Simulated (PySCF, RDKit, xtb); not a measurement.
# Si2H5O+: from the formula to a structure, part 2 of 3

Given the formula Si2H5O+ (charge +1) and nothing else, which arrangement of the atoms is the most stable in the gas at 400 K, and what are its properties?

xtb, the unnamed code and PySCF; isolated molecules.

### Step 6. Refinement at BLYP-D3(BJ)/def2-SVP

3 candidates are relaxed at BLYP-D3(BJ)/def2-SVP (chosen among the lowest in one piece). The first, c481a:

calc.py reads:

```python
from pyscf import gto, dft
from pyscf.geomopt.geometric_solver import kernel as optimise

mol = gto.Mole()
mol.atom = '''
O     -2.600881     1.071209     1.608052
Si    -2.759509     0.932229     3.141229
Si    -2.409455     1.221122    -0.144074
H     -1.552597     0.660661     3.896064
H     -4.099371     1.084560     3.670575
H     -1.079974     1.809234    -0.214578
H     -2.533621    -0.180733    -0.515716
H     -3.531693     2.092148    -0.460488
'''
mol.basis = 'def2-svp'
mol.spin = 0
mol.verbose = 3
mol.charge = 1
mol.max_memory = 3720
mol.build()

calc0 = dft.RKS(mol)
calc0.xc = 'blyp'
calc0 = calc0.density_fit(auxbasis='def2-universal-jkfit')
calc0.conv_tol = 1e-09
calc0.max_cycle = 100
calc0.disp = 'd3bj'
calc0.grids.level = 3
converged, mol_eq = optimise(calc0, maxsteps=120, convergence_set='GAU')
print('converged:', converged)
print(mol_eq.tostring())

calc0.reset(mol_eq)
mol = mol_eq
calc0.kernel()
if not calc0.converged:
    calc0 = calc0.newton().run(calc0.mo_coeff, calc0.mo_occ)
e_tot = calc0.e_tot
print('E = %.10f Eh' % e_tot)
```

Launch:

```console
$ OMP_NUM_THREADS=2 python calc.py
```

Output:

```text
#|     Arguments passed to driver run_optimizer():      |#
convergence_set           GAU
maxiter                   120
----------------------------------------------------------
Custom engine selected.
Bonds will be generated from interatomic distances less than 1.20 times sum of covalent radii
24 internal coordinates being used (instead of 24 Cartesians)
Internal coordinate system (atoms numbered from 1):
Distance 1-2
Distance 1-3
Distance 2-4
Distance 2-5
Distance 3-6
Distance 3-7
Distance 3-8
Angle 1-2-5
Angle 4-2-5
Angle 1-3-6
Angle 1-3-7
Angle 1-3-8
Angle 6-3-7
Angle 6-3-8
Angle 7-3-8
LinearAngleX 2-1-3
LinearAngleY 2-1-3
Out-of-Plane 2-1-4-5
Dihedral 4-2-3-6
Dihedral 4-2-3-7
Dihedral 4-2-3-8
Dihedral 5-2-3-6
Dihedral 5-2-3-7
Dihedral 5-2-3-8
Translation-X 1-8
Translation-Y 1-8
Translation-Z 1-8
Rotation-A 1-8
Rotation-B 1-8
Rotation-C 1-8
> ===== Optimization Info: ====
> Job type: Energy minimization
> Maximum number of optimization cycles: 120
> Initial / maximum trust radius (Angstrom): 0.100 / 0.300
> Convergence Criteria:
> Will converge when all 5 criteria are reached:
>  |Delta-E| < 1.00e-06
>  RMS-Grad  < 3.00e-04
>  Max-Grad  < 4.50e-04
>  RMS-Disp  < 1.20e-03
>  Max-Disp  < 1.80e-03
> === End Optimization Info ===

Geometry optimization cycle 1
Cartesian coordinates (Angstrom)
 Atom        New coordinates             dX        dY        dZ
   O  -2.600881   1.071209   1.608052    0.000000  0.000000 -0.000000
  Si  -2.759509   0.932229   3.141229    0.000000  0.000000 -0.000000
  Si  -2.409455   1.221122  -0.144074    0.000000  0.000000  0.000000
   H  -1.552597   0.660661   3.896064    0.000000  0.000000  0.000000
   H  -4.099371   1.084560   3.670575    0.000000  0.000000  0.000000
   H  -1.079974   1.809234  -0.214578    0.000000  0.000000  0.000000
   H  -2.533621  -0.180733  -0.515716    0.000000  0.000000  0.000000
   H  -3.531693   2.092148  -0.460488    0.000000  0.000000  0.000000

WARN: Mole.unit (angstrom) is changed to Bohr

converged SCF energy = -656.706077388855
--------------- DFRKS_Scanner gradients ---------------
         x                y                z
0 O    -0.0023231385    -0.0014381533     0.0228516398
1 Si     0.0011528199     0.0011474239    -0.0128702470
2 Si     0.0016158725     0.0000161445    -0.0148845738
3 H    -0.0089991536     0.0024529446    -0.0102096675
4 H     0.0111088959    -0.0008828065    -0.0084923944
5 H    -0.0104185113    -0.0046270132     0.0066046193
6 H     0.0003059638     0.0100261742     0.0085140728
7 H     0.0075654449    -0.0066873926     0.0084726090
----------------------------------------------
cycle 1: E = -656.706077389  dE = -656.706  norm(grad) = 0.0427795
Step    0 : Gradient = 1.512e-02/2.301e-02 (rms/max) Energy = -656.7060773889
Hessian Eigenvalues: 2.30000e-02 2.70109e-02 5.00000e-02 ... 2.48607e-01 2.87267e-01 6.28461e-01

Geometry optimization cycle 2
Cartesian coordinates (Angstrom)
 Atom        New coordinates             dX        dY        dZ
   O  -2.596055   1.066560   1.633751    0.004826 -0.004649  0.025699
  Si  -2.747310   0.923217   3.194333    0.012199 -0.009012  0.053104
  Si  -2.414692   1.224071  -0.135215   -0.005237  0.002949  0.008859
   H  -1.559751   0.646372   4.042843   -0.007154 -0.014289  0.146779
   H  -4.117878   1.079561   3.745602   -0.018507 -0.004999  0.075027
   H  -1.065881   1.823225  -0.325370    0.014093  0.013991 -0.110792
   H  -2.530417  -0.179885  -0.616450    0.003204  0.000848 -0.100734
   H  -3.535810   2.106689  -0.557250   -0.004117  0.014541 -0.096762
converged SCF energy = -656.710748239984
--------------- DFRKS_Scanner gradients ---------------
         x                y                z
0 O    -0.0029474685    -0.0002530944     0.0088099194
1 Si     0.0040143139    -0.0003034033    -0.0044428120
2 Si    -0.0000867032    -0.0000513242    -0.0019329940
3 H    -0.0002705250    -0.0000696074     0.0011533455
4 H    -0.0009894562     0.0002990904    -0.0012546529
5 H     0.0003800458     0.0002938318    -0.0007013727
6 H     0.0000413179    -0.0002658093    -0.0007555379
7 H    -0.0001358484     0.0003551217    -0.0008855708
----------------------------------------------
cycle 2: E = -656.71074824  dE = -0.00467085  norm(grad) = 0.0115067
Step    1 : Displace = 8.950e-02/1.475e-01 (rms/max) Trust = 1.000e-01 (=) Grad = 4.068e-03/9.293e-03 (rms/max) E (change) = -656.7107482400 (-4.671e-03) Quality = 0.899
Hessian Eigenvalues: 2.30000e-02 2.70109e-02 5.00000e-02 ... 2.48675e-01 2.99422e-01 5.98671e-01

Geometry optimization cycle 3
Cartesian coordinates (Angstrom)
 Atom        New coordinates             dX        dY        dZ
   O  -2.608514   1.068116   1.627615   -0.012459  0.001556 -0.006136
  Si  -2.774744   0.928028   3.191953   -0.027433  0.004811 -0.002380
  Si  -2.408279   1.222916  -0.132786    0.006413 -0.001154  0.002428
   H  -1.545701   0.651137   3.979946    0.014050  0.004765 -0.062897
   H  -4.126887   1.076552   3.789923   -0.009009 -0.003009  0.044321
   H  -1.056070   1.820001  -0.304262    0.009811 -0.003224  0.021108
   H  -2.521384  -0.183310  -0.608468    0.009033 -0.003425  0.007982
   H  -3.526699   2.105960  -0.560855    0.009111 -0.000729 -0.003605
converged SCF energy = -656.710893622421
--------------- DFRKS_Scanner gradients ---------------
         x                y                z
0 O     0.0007121304    -0.0001872909     0.0027413760
1 Si    -0.0018779294     0.0002048986    -0.0001414378
2 Si     0.0003700854    -0.0001425428    -0.0010092645
3 H     0.0013745117    -0.0001255787    -0.0009144960
4 H    -0.0006342926     0.0000808882     0.0001951860
5 H     0.0004181891     0.0002591625    -0.0003215429
6 H    -0.0000265292    -0.0004140876    -0.0003201146
7 H    -0.0003299203     0.0003275131    -0.0002394421
----------------------------------------------
cycle 3: E = -656.710893622  dE = -0.000145382  norm(grad) = 0.00411141
Step    2 : Displace = 3.174e-02/6.489e-02 (rms/max) Trust = 1.414e-01 (+) Grad = 1.454e-03/2.839e-03 (rms/max) E (change) = -656.7108936224 (-1.454e-04) Quality = 0.588
Hessian Eigenvalues: 2.30000e-02 2.70110e-02 4.99993e-02 ... 2.64261e-01 3.21032e-01 5.79598e-01

Geometry optimization cycle 4
Cartesian coordinates (Angstrom)
 Atom        New coordinates             dX        dY        dZ
   O  -2.603309   1.067018   1.621809    0.005204 -0.001098 -0.005806
  Si  -2.764199   0.926962   3.187562    0.010545 -0.001066 -0.004391
  Si  -2.410679   1.223565  -0.135468   -0.002400  0.000649 -0.002682
   H  -1.555292   0.650566   4.003096   -0.009591 -0.000570  0.023150
   H  -4.118992   1.077145   3.774694    0.007895  0.000593 -0.015229
   H  -1.059837   1.820367  -0.305832   -0.003767  0.000366 -0.001569
   H  -2.525198  -0.182246  -0.607602   -0.003814  0.001064  0.000866
   H  -3.531210   2.105790  -0.554498   -0.004511 -0.000170  0.006357
converged SCF energy = -656.710962161495
--------------- DFRKS_Scanner gradients ---------------
         x                y                z
0 O    -0.0000755929     0.0002150546    -0.0000975462
1 Si     0.0000481139    -0.0001324105     0.0004159337
2 Si     0.0000952551    -0.0000941345    -0.0006398682
3 H     0.0000577534    -0.0000166780    -0.0000122389
4 H    -0.0000740796     0.0000143005    -0.0000747432
5 H    -0.0000038403     0.0000233770     0.0001246132
6 H    -0.0000168273    -0.0000293690     0.0001352155
7 H    -0.0000244837     0.0000234103     0.0001386562
----------------------------------------------
cycle 4: E = -656.710962161  dE = -6.85391e-05  norm(grad) = 0.00086754
Step    3 : Displace = 1.237e-02/2.503e-02 (rms/max) Trust = 1.414e-01 (=) Grad = 3.067e-04/6.537e-04 (rms/max) E (change) = -656.7109621615 (-6.854e-05) Quality = 0.990
Hessian Eigenvalues: 2.29996e-02 2.70099e-02 4.99972e-02 ... 2.62316e-01 3.16128e-01 5.85325e-01

Geometry optimization cycle 5
Cartesian coordinates (Angstrom)
 Atom        New coordinates             dX        dY        dZ
   O  -2.603394   1.065965   1.622298   -0.000084 -0.001054  0.000489
  Si  -2.764428   0.926942   3.187879   -0.000229 -0.000020  0.000317
  Si  -2.410880   1.223489  -0.134382   -0.000201 -0.000076  0.001086
   H  -1.555852   0.650993   4.003787   -0.000560  0.000427  0.000691
   H  -4.118671   1.077262   3.775891    0.000321  0.000117  0.001197
   H  -1.060158   1.820096  -0.306367   -0.000321 -0.000271 -0.000535
   H  -2.525015  -0.181434  -0.609288    0.000182  0.000812 -0.001686
   H  -3.530857   2.105551  -0.555204    0.000353 -0.000238 -0.000706
converged SCF energy = -656.710963957917
--------------- DFRKS_Scanner gradients ---------------
         x                y                z
0 O    -0.0000649670     0.0001656747     0.0000650657
1 Si     0.0000433430    -0.0000924553     0.0001390996
2 Si     0.0000405018    -0.0000757687    -0.0002303210
3 H    -0.0000043405    -0.0000054981    -0.0000115688
4 H    -0.0000038884     0.0000003955    -0.0000381728
5 H    -0.0000158788     0.0000039745     0.0000151060
6 H     0.0000003385     0.0000079159     0.0000279715
7 H     0.0000113537    -0.0000009406     0.0000227747
----------------------------------------------
cycle 5: E = -656.710963958  dE = -1.79642e-06  norm(grad) = 0.000360211
Step    4 : Displace = 1.107e-03/1.982e-03 (rms/max) Trust = 2.000e-01 (+) Grad = 1.274e-04/2.458e-04 (rms/max) E (change) = -656.7109639579 (-1.796e-06) Quality = 1.311
Hessian Eigenvalues: 2.29821e-02 2.67410e-02 4.97654e-02 ... 2.61530e-01 3.16288e-01 5.72769e-01

Geometry optimization cycle 6
Cartesian coordinates (Angstrom)
 Atom        New coordinates             dX        dY        dZ
   O  -2.603351   1.064428   1.622298    0.000043 -0.001537 -0.000000
  Si  -2.764699   0.926954   3.187866   -0.000271  0.000012 -0.000014
  Si  -2.411048   1.223336  -0.133674   -0.000168 -0.000154  0.000708
   H  -1.556196   0.651633   4.004083   -0.000344  0.000640  0.000297
   H  -4.118621   1.077633   3.776534    0.000051  0.000371  0.000643
   H  -1.060291   1.819923  -0.305899   -0.000134 -0.000174  0.000468
   H  -2.524992  -0.181002  -0.610545    0.000024  0.000432 -0.001256
   H  -3.530968   2.105489  -0.554632   -0.000111 -0.000062  0.000572
converged SCF energy = -656.710964536678
--------------- DFRKS_Scanner gradients ---------------
         x                y                z
0 O    -0.0000295532     0.0001309868     0.0000087115
1 Si     0.0000177572    -0.0000553572    -0.0000362962
2 Si     0.0000057963    -0.0000553916     0.0000619323
3 H    -0.0000132993    -0.0000037776     0.0000005156
4 H     0.0000155173    -0.0000061691     0.0000066080
5 H    -0.0000012039    -0.0000046218    -0.0000185188
6 H     0.0000055916     0.0000036697    -0.0000142814
7 H     0.0000061572    -0.0000063945    -0.0000188190
----------------------------------------------
cycle 6: E = -656.710964537  dE = -5.7876e-07  norm(grad) = 0.000176926
Step    5 : Displace = 8.764e-04/1.493e-03 (rms/max) Trust = 2.828e-01 (+) Grad = 6.255e-05/1.346e-04 (rms/max) E (change) = -656.7109645367 (-5.788e-07) Quality = 1.298
Hessian Eigenvalues: 2.29821e-02 2.67410e-02 4.97654e-02 ... 2.61530e-01 3.16288e-01 5.72769e-01
Converged! =D

converged: True
O          -2.60335079        1.06442836        1.62229775
Si         -2.76469911        0.92695408        3.18786576
Si         -2.41104760        1.22333556       -0.13367387
H          -1.55619590        0.65163285        4.00408345
H          -4.11862056        1.07763313        3.77653350
H          -1.06029139        1.81992275       -0.30589868
H          -2.52499174       -0.18100213       -0.61054463
H          -3.53096765        2.10548944       -0.55463153
converged SCF energy = -656.710964536666
E = -656.7109645367 Eh
```

Wall time 25 s (2 threads of Arm Neoverse V1, shared host); peak memory 0.74 GiB.

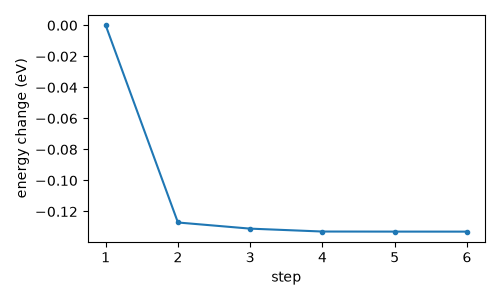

Energy along the run, all evaluated steps.

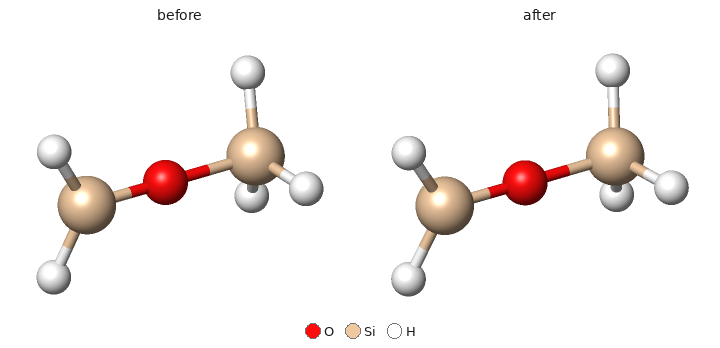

Before and after, at one scale.

After the run. Bond lengths: O1–Si2 1.580 Å, O1–Si3 1.774 Å, Si2–H4 1.484 Å, Si2–H5 1.484 Å, Si3–H6 1.487 Å, Si3–H7 1.487 Å, Si3–H8 1.486 Å. Angles: Si2–O1–Si3 179.6°, O1–Si2–H4 118.6°, O1–Si2–H5 118.5°, O1–Si3–H6 104.4°, O1–Si3–H7 103.0°, O1–Si3–H8 104.6°, H4–Si2–H5 122.9°, H6–Si3–H7 114.3°, H6–Si3–H8 114.4°, H7–Si3–H8 114.3°.

### Step 7. After refinement

```csv
label,spin,r2SCAN-D4/def2-SVP (kcal/mol),"BLYP-D3(BJ)/def2-SVP, relaxed (kcal/mol)",time
c481a,singlet,0.0,0.0,25 s
c374a,singlet,15.5,14.2,92 s
c858a,singlet,12.0,15.4,28 s
```

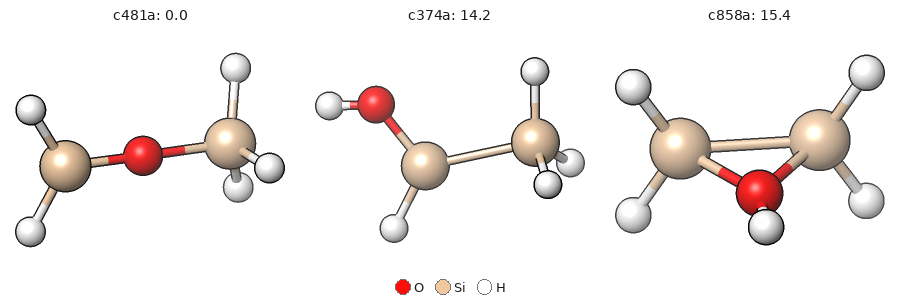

The relaxed structures, with energies at BLYP-D3(BJ)/def2-SVP in kcal/mol.

### Step 8. Vibrations and thermal terms

The lowest few go on as finalists. In this search the thermal terms come from GFN2-xTB at its own nearest minimum. The first, c481a:

start.xyz reads:

```xyz
8
c481a
O     -2.603351     1.064428     1.622298
Si    -2.764699     0.926954     3.187866
Si    -2.411048     1.223336    -0.133674
H     -1.556196     0.651633     4.004083
H     -4.118621     1.077633     3.776534
H     -1.060291     1.819923    -0.305899
H     -2.524992    -0.181002    -0.610545
H     -3.530968     2.105489    -0.554632
```

Launch:

```console
$ xtb start.xyz --gfn 2 --ohess tight --chrg 1
```

Output, shortened:

```text
[...]
         ::                     SUMMARY                     ::
         :::::::::::::::::::::::::::::::::::::::::::::::::::::
         :: total energy              -9.752441690528 Eh    ::
         :: gradient norm              0.000233452758 Eh/a0 ::
         :: HOMO-LUMO gap              3.198527065131 eV    ::
         ::.................................................::
         :: SCC energy                -9.832786652067 Eh    ::
         :: -> isotropic ES            0.131047353093 Eh    ::
         :: -> anisotropic ES         -0.007414383150 Eh    ::
         :: -> anisotropic XC         -0.012320855264 Eh    ::
         :: -> dispersion             -0.003438637078 Eh    ::
         :: repulsion energy           0.080344961539 Eh    ::
         :: add. restraining           0.000000000000 Eh    ::
         :: total charge               1.000000000000 e     ::
         :::::::::::::::::::::::::::::::::::::::::::::::::::::
[...]
          | TOTAL ENERGY               -9.752441690530 Eh   |
          | TOTAL ENTHALPY             -9.701832262906 Eh   |
          | TOTAL FREE ENERGY          -9.739016159943 Eh   |
          | GRADIENT NORM               0.000233351804 Eh/α |
[...]
```

### Step 9. Thermal terms of the finalists

As xtb prints them, at 298.15 K, with its own treatment of low modes (the shares below are weighted at 400 K all the same):

```csv
label,SMILES,spin,lowest mode (cm⁻¹),zero-point (kcal/mol),G − E (kcal/mol)
c481a,[SiH2+]O[SiH3],singlet,11,27.0,8.4
c374a,O[SiH+][SiH3],singlet,29,27.8,9.5
c858a,[OH+]1[SiH2][SiH2]1,singlet,65i,27.5,10.7
```

c858a keeps an imaginary mode, so the thermal terms were not taken at a true minimum.

### Step 10. The final energy

Each finalist gets a single point at CCSD(T)/def2-SVP + MP2/def2-TZVPP - MP2/def2-SVP.

c481a, CCSD(T)/def2-SVP:

job.py reads:

```python
from pyscf import gto, cc

system = gto.M(
    atom=[
    ('O', (-2.603351, 1.064428, 1.622298)),
    ('Si', (-2.764699, 0.926954, 3.187866)),
    ('Si', (-2.411048, 1.223336, -0.133674)),
    ('H', (-1.556196, 0.651633, 4.004083)),
    ('H', (-4.118621, 1.077633, 3.776534)),
    ('H', (-1.060291, 1.819923, -0.305899)),
    ('H', (-2.524992, -0.181002, -0.610545)),
    ('H', (-3.530968, 2.105489, -0.554632)),
],
    max_memory=3720,
    charge=1,
    verbose=3,
    basis='def2-svp',
    spin=0,
)

calc0 = system.RHF()
calc0.max_cycle = 100
calc0.conv_tol = 1e-09
calc0.kernel()
if not calc0.converged:
    calc0 = calc0.newton().run(calc0.mo_coeff, calc0.mo_occ)

mycc = cc.CCSD(calc0, frozen=11)
mycc.kernel()
e_t = mycc.ccsd_t()
energy = mycc.e_tot + e_t
print('Final energy', energy)
```

Launch:

```console
$ OMP_NUM_THREADS=2 python job.py
```

Output:

```text
converged SCF energy = -655.184000580557
E(CCSD) = -655.5873112105664  E_corr = -0.4033106300094168
CCSD(T) correction = -0.00925024746264528
Final energy -655.5965614580291
```

Wall time 5.4 s (2 threads of Arm Neoverse V1, shared host); peak memory 0.26 GiB.

### Step 11. c481a at MP2/def2-TZVPP

calc.py reads:

```python
from pyscf import gto, scf, mp

system = gto.Mole()
system.atom = [
    ('O', (-2.603351, 1.064428, 1.622298)),
    ('Si', (-2.764699, 0.926954, 3.187866)),
    ('Si', (-2.411048, 1.223336, -0.133674)),
    ('H', (-1.556196, 0.651633, 4.004083)),
    ('H', (-4.118621, 1.077633, 3.776534)),
    ('H', (-1.060291, 1.819923, -0.305899)),
    ('H', (-2.524992, -0.181002, -0.610545)),
    ('H', (-3.530968, 2.105489, -0.554632)),
]
system.basis = 'def2-tzvpp'
system.charge = 1
system.verbose = 3
system.max_memory = 3720
system.build()

calc0 = scf.RHF(system)
calc0.conv_tol = 1e-09
calc0.max_cycle = 100
calc0.kernel()
if not calc0.converged:
    calc0 = calc0.newton().run(calc0.mo_coeff, calc0.mo_occ)

pt = mp.MP2(calc0, frozen=11).run()
e_tot = pt.e_tot
print(f'total energy: {e_tot:.8f} hartree')
```

Launch:

```console
$ OMP_NUM_THREADS=2 python calc.py
```

Output:

```text
converged SCF energy = -655.493211831576
E(RMP2) = -655.950619739263  E_corr = -0.457407907686807
E(SCS-RMP2) = -655.963733689517  E_corr = -0.470521857940621
total energy: -655.95061974 hartree
```

Run time: 9.6 s. Hardware: 2 threads of Arm Neoverse V1, shared host; peak memory 1.4 GiB.

### Step 12. c374a at CCSD(T)/def2-SVP

job.py reads:

```python
from pyscf import gto, cc

system = gto.M(
    atom=[
    ('O', (-3.162821, 1.938164, 3.214838)),
    ('Si', (-2.644412, 0.714688, 2.276914)),
    ('Si', (-2.224484, 1.281407, -0.004761)),
    ('H', (-3.380677, 1.877059, 4.171107)),
    ('H', (-2.505774, -0.597079, 2.989890)),
    ('H', (-0.773717, 0.965544, -0.164451)),
    ('H', (-3.126280, 0.352467, -0.748750)),
    ('H', (-2.582468, 2.724888, -0.075967)),
],
    spin=0,
    charge=1,
    basis='def2-svp',
    verbose=3,
    max_memory=3720,
)

calc0 = system.RHF()
calc0.conv_tol = 1e-09
calc0.max_cycle = 100
calc0.kernel()
if not calc0.converged:
    calc0 = calc0.newton().run(calc0.mo_coeff, calc0.mo_occ)

mycc = cc.CCSD(calc0, frozen=11)
mycc.kernel()
e_t = mycc.ccsd_t()
e_final = mycc.e_tot + e_t
print('Final energy', e_final)
```

Launch:

```console
$ OMP_NUM_THREADS=2 python job.py
```

Output:

```text
converged SCF energy = -655.147189087254
E(CCSD) = -655.5581038202922  E_corr = -0.4109147330377995
CCSD(T) correction = -0.010300269457032
Final energy -655.5684040897493
```

Wall time 5.7 s (2 threads of Arm Neoverse V1, shared host); peak memory 0.26 GiB.

### Step 13. Putting it together

Energies in kcal/mol from c481a; G adds the thermal terms to the CCSD(T)/def2-SVP + MP2/def2-TZVPP - MP2/def2-SVP energy. The columns left of the relaxed level are at the tight-binding geometries.

```csv
label,SMILES,spin,GFN2-xTB,HF/STO-3G,r2SCAN-D4/def2-SVP,BLYP-D3(BJ)/def2-SVP,HF/def2-SVP,MP2/def2-SVP,CCSD(T)/def2-SVP + MP2/def2-TZVPP - MP2/def2-SVP,G,share at equilibrium,T1
c481a,[SiH2+]O[SiH3],singlet,0.0,0.0,0.0,0.0,0.0,0.0,0.0,0.0,100.0 %,0.017
c374a,O[SiH+][SiH3],singlet,37.4,10.6,15.5,14.2,23.1,19.7,16.9,18.0,< 0.1 %,0.018
c858a,[OH+]1[SiH2][SiH2]1,singlet,49.1,4.8,12.0,15.4,22.3,17.8,18.8,21.1,< 0.1 %,0.012
```

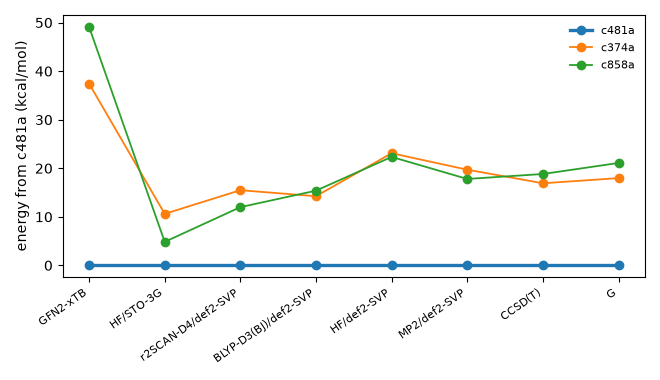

The finalists at each level, measured from c481a.

Lowest found: c481a, `[SiH2+]O[SiH3]`, a singlet. Bond lengths: O1–Si2 1.580 Å, O1–Si3 1.774 Å, Si2–H4 1.484 Å, Si2–H5 1.484 Å, Si3–H6 1.487 Å, Si3–H7 1.487 Å, Si3–H8 1.486 Å. Angles: Si2–O1–Si3 179.6°, O1–Si2–H4 118.6°, O1–Si2–H5 118.5°, O1–Si3–H6 104.4°, O1–Si3–H7 103.0°, O1–Si3–H8 104.6°, H4–Si2–H5 122.9°, H6–Si3–H7 114.3°, H6–Si3–H8 114.4°, H7–Si3–H8 114.3°.

```xyz
8

O    -2.6034    1.0644    1.6223
Si   -2.7647    0.9270    3.1879
Si   -2.4110    1.2233   -0.1337
H    -1.5562    0.6516    4.0041
H    -4.1186    1.0776    3.7765
H    -1.0603    1.8199   -0.3059
H    -2.5250   -0.1810   -0.6105
H    -3.5310    2.1055   -0.5546
```

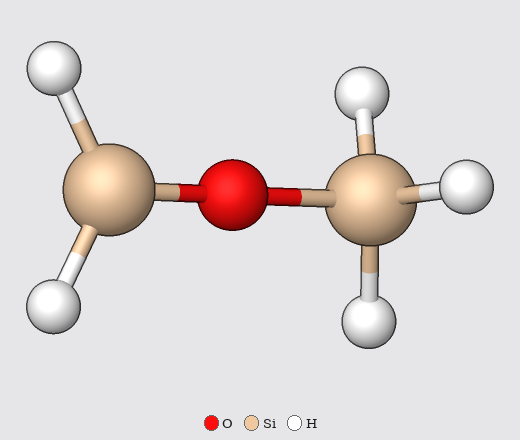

The lowest structure found, seen from a chosen angle (oxygen red, silicon light orange, hydrogen white).

[end of part 2 of 3]
